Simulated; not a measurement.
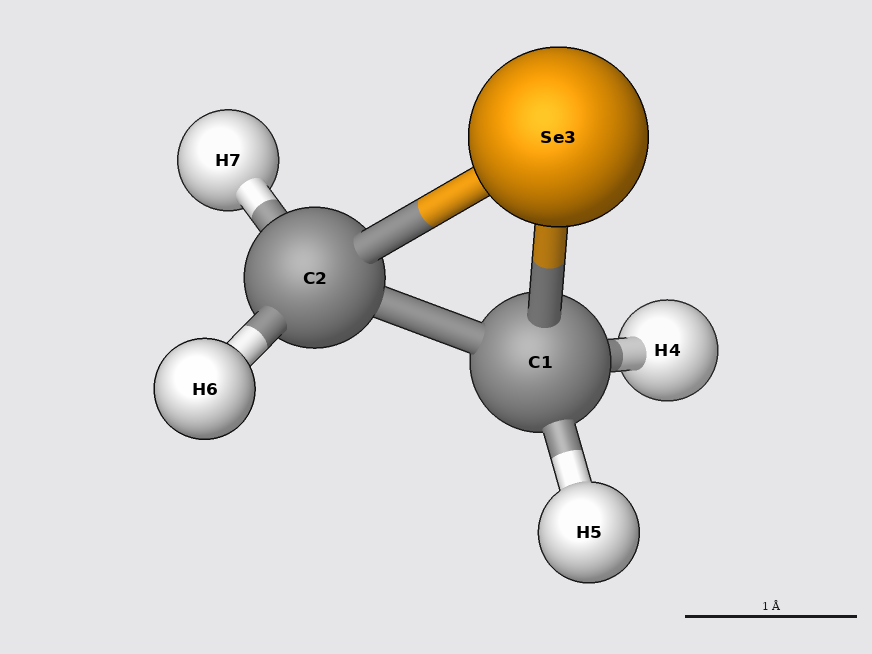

Simulated data, not a measurement (program: the program).

The view is orthographic, and the bar gives the scale. Geometry: moved along internal coordinates away from the minimum.

Give an XYZ file in the frame of the picture: x to the right, y up, z towards the viewer, origin at the mean of the atomic positions.

```xyz
7
C2H4Se
C    0.57  -0.27  -0.29
C   -0.75   0.22   0.10
Se   0.68   1.05   1.15
H    1.32  -0.20  -1.07
H    0.86  -1.27   0.01
H   -1.40  -0.43   0.67
H   -1.26   0.91  -0.57
```

Time and hardware: the run behind this (7 atoms in its input) took 1.8 s (wall time) on 2 threads (processor not recorded). The program was a development build.
